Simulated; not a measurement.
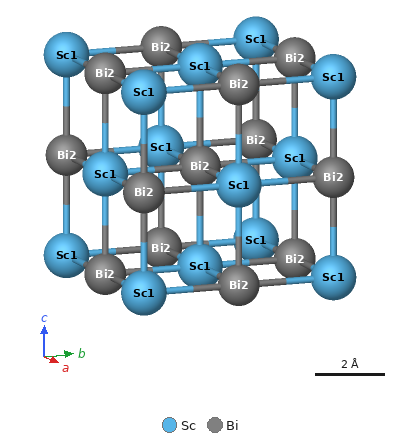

Figure 1. The structure as given in the input (ball-and-stick view of the cell 4 times as large as that of the calculation, set on its symmetry axes, seen slightly off an axis; atoms are numbered from 1 in the order of the input). An atom can appear more than once, as a periodic image. Near neighbours in the periodic cell (some may lie outside the picture): Sc has 6 Bi at 2.97 Å; Bi has 6 Sc at 2.97 Å.

## Run report: ScBi, single-point calculation

ScBi (2 atoms in the cell), computed with DFT PBEsol, scalar-relativistic, plane waves, PAW, no spin polarisation.

It belongs to a series of runs on one base structure; here: volume × 1.000 of the coarse rest volume. Figures and captions count atoms from 1; the log counts them from 0 in places.

### The input
```yaml
crystal:
  lattice:
    - [0.0, 2.9702, 2.9702]
    - [2.9702, 0.0, 2.9702]
    - [2.9702, 2.9702, 0.0]
  atoms:
    - { symbol: Sc, position: [0.0, 0.0, 0.0] }
    - { symbol: Bi, position: [0.5, 0.5, 0.5] }
basis:
  ecutwfc: 420
kpoints:
  mp_grid: { grid: [12, 12, 12] }
hamiltonian:
  xc: pbesol
scf:
  occupations: { method: fermi_dirac, width: 0.15 }
output:
  forces: true
  stress: true
  eigenvalues: true
```

Launch command:
```bash
dft run input.yaml --threads 1 --pin off --max-ram 1228MiB --backend cpu --events-out ev --progress --plain --runs-dir out
```

### The program's output
```
band count auto-derived: 18 (N_el = 26.0; filled up to band 13; 17 by the electrons, moments and atoms)
Engine: dft, x86_64-unknown-linux-gnu
Pseudopotentials: kind: paw
Pseudopotential: Sc, paw, valence charge 11, recommended cutoff 420 eV (normal), Sc.paw
Pseudopotential: Bi, paw, valence charge 15, recommended cutoff 420 eV (normal), Bi.paw
Functional definition: PBEsol
  exchange = pbesol_x
  correlation = pbesol_c
Crystal: 2 atoms, lattice volume = 52.407 Å³
Basis set: ecut = 420 eV, 965 PW (Γ), exchange–correlation on 60×60×60 points (8 copies of the dense FFT grid, shifted against one another)
Bands: 18, of which v1, the nominal top of the filled ones, is band 13 counted from 1 (12 counted from 0)
Symmetry: 48 space group operations
Space group: Fm-3m (ITA 225), of the structure as read, at distance tolerance 3.7e-5 Å
k-points: 72 of 1728
Non-local potential: Sc, projectors of the file, l = 0: 3, l = 1: 2, l = 2: 3, l = 3: 1
Non-local potential: Bi, projectors of the file, l = 0: 2, l = 1: 2, l = 2: 2, l = 3: 2
PAW form: soft (Blöchl's): semilocal exchange-correlation on the pseudo side does not see the compensation charge
PAW frozen core: Sc, regenerated for the run's functional, and the local potential with it (the file was generated under x = pbe(κ = 0.804, μ = 0.2195149727645171), c = pbe(β = 0.06672455060314922))
PAW frozen core: Bi, regenerated for the run's functional, and the local potential with it (the file was generated under x = pbe(κ = 0.804, μ = 0.2195149727645171), c = pbe(β = 0.06672455060314922))
PAW one-centre angular grid: Sc, 590 points (default); XC on 64 Gauss nodes
PAW one-centre angular grid: Bi, 590 points (default); XC on 64 Gauss nodes
Initial density: superposition of atomic densities (neutral atoms: chi_scale 0, normalization atom), corrected by the library's trained network
Initial wavefunctions: pseudopotential atomic-orbital guess
Functional: x = pbesol(κ = 0.804, μ = 0.12345679012345678), c = pbesol(β = 0.046)
SCF iter   1: F=—  HF=-14354.863996 eV  |F-HF|=—  |Δ(HF+E_count)|=         —  Δρ=4.87e-3  dr2=1.71e-2  ethr=1.77e-3  ⟨swp⟩=4.4  Hψ=5524  notcnv=0
preconditioner: auto → Kerker (q_TF=auto, 2.427 Å⁻¹)  [metal: Δε(μ)=0.051 eV  Ē_g=6.547 eV  σ=0.150 eV  W_gap=0.08  n_scr=14 (ndim 8)  ℏωp=14.5 eV  f_vac=0.000  D(μ)=0.44/eV (n_scr^D=0)]
SCF iter   2: F=—  HF=-14354.859813 eV  |F-HF|=—  |Δ(HF+E_count)|=   4.18e-3  Δρ=1.25e-3  dr2=1.13e-3  ethr=6.58e-5  ⟨swp⟩=2.0  Hψ=2183  notcnv=0
SCF iter   3: F=—  HF=-14354.859630 eV  |F-HF|=—  |Δ(HF+E_count)|=   1.83e-4  Δρ=5.53e-4  dr2=1.99e-4  ethr=4.34e-6  ⟨swp⟩=2.4  Hψ=1771  notcnv=0
SCF iter   4: F=—  HF=-14354.859631 eV  |F-HF|=—  |Δ(HF+E_count)|=   7.17e-7  Δρ=1.43e-4  dr2=1.89e-5  ethr=7.64e-7  ⟨swp⟩=2.0  Hψ=1519  notcnv=0
SCF iter   5: F=—  HF=-14354.859628 eV  |F-HF|=—  |Δ(HF+E_count)|=   2.67e-6  Δρ=3.68e-5  dr2=9.51e-7  ethr=7.27e-8  ⟨swp⟩=2.0  Hψ=1578  notcnv=0
SCF iter   6: F=-14354.859628 eV  HF=-14354.859628 eV  |F-HF|=1.25e-8  |Δ(HF+E_count)|=   2.16e-8  Δρ=1.03e-5  dr2=6.65e-8  ethr=3.85e-10  ⟨swp⟩=6.5  Hψ=5923  notcnv=0
SCF 1 converged in 6 iterations: F = -14354.859628 eV  dr2 = 6.65e-8
  greatest PAW one-centre occupation: 0.998 electrons in one spin orbital (limit 2), on the Sc atom at site 0 (counted from 0), in its partial waves of l = 0
SCF converged after 6 iterations
Free energy (F): -14354.859628 eV
Harris-Foulkes:  -14354.859628 eV  (|F-HF|=1.25e-8)
Internal energy: -14354.823776 eV  (E = F + TS)
E sigma→0 (E₀):  -14354.841702 eV
Entropy (-TS):   -0.035852 eV (-17.926 meV/atom)
Fermi energy:    11.230279 eV
--- Per-component energies (eV) ---
  E_band       = -234.857116
  E_kinetic    = 567.080704
  E_local      = -2252.928754  (includes V_loc(G=0)·N_el)
  E_nonlocal   = 643.226176
  E_hartree    = 742.652622
  E_xc         = -254.157254
  E_vxc        = -273.726966  (∫ρ·V_xc dr)
  E_paw        = -11442.375975  (= ΣΔE_a)
  E_vpaw       = -403.817730  (= ΣTr[D̂ρ^β])
  E_aug_tail   = -0.000447  (compensation charges beyond the density's cutoff)
  E_ewald      = -2358.539625
  E_core_change = 0.218777  (= ΣΔE_core)
  E_smearing   = -0.035852  (= −TS)
  E_closure    = -0.000000  (closes the sum)
  Σ components = -14354.859628   (vs F -14354.859628, Δ=0.00e0)
--- Forces (eV/Å), atoms counted from 1 ---
  atom   1  Sc    -0.00000000     0.00000000    -0.00000000
  atom   2  Bi     0.00000000    -0.00000000    -0.00000000
  max |Σ_I F_I| component: 9.58e-29 eV/Å
--- Stress (GPa, compression-positive) ---
       -0.000368       0.000000      -0.000000
        0.000000      -0.000368      -0.000000
       -0.000000       0.000000      -0.000368
  P = ⅓ Tr σ = -0.0004 GPa (-0.004 kbar)
--- Band table (eV; the first three rows and the last of 72) ---
  k-point 0: bands = ["-38.6086", "-17.3268", "-17.3268", "-17.3268", "-10.9243", "-10.9243", "-10.8637", "-10.8637", "-10.8637", "-0.5900", "11.9487", "11.9487", "11.9487", "12.3898", "12.3898", "12.5655", "12.5655", "12.5655"]
  k-point 1: bands = ["-38.6084", "-17.3296", "-17.3279", "-17.3279", "-10.9220", "-10.9220", "-10.8630", "-10.8624", "-10.8624", "-0.5207", "11.2424", "11.5908", "11.5908", "12.0955", "12.0955", "12.5049", "13.3280", "13.3280"]
  k-point 2: bands = ["-38.6080", "-17.3371", "-17.3307", "-17.3307", "-10.9159", "-10.9159", "-10.8612", "-10.8588", "-10.8588", "-0.3205", "9.9273", "10.9127", "10.9127", "12.2107", "12.2107", "12.5069", "14.2031", "14.2031"]
  k-point 71: bands = ["-38.6058", "-17.3490", "-17.3490", "-17.3490", "-10.9228", "-10.8943", "-10.8519", "-10.8519", "-10.8291", "0.9242", "8.2796", "8.2796", "8.8670", "12.8445", "12.8445", "13.1854", "13.2809", "13.6619"]
```

### Key numbers

- outcome: converged
- space group (tolerance 0.01 Å): Fm-3m (225)
- electrons treated: 26
- free energy: −14354.8596 eV
- Fermi energy: 11.230 eV
- gap on the k-point mesh: none (metallic)
- pressure: 0.00 GPa
- largest force (length of the vector): under 0.001 eV/Å
- hardware: 1 thread of Intel Xeon (Granite Rapids), 160 GiB of memory available, shared host
- wall time: 2 s
- peak memory: 0.43 GiB

### Notes

Spin–orbit coupling is left out, which matters for Bi.
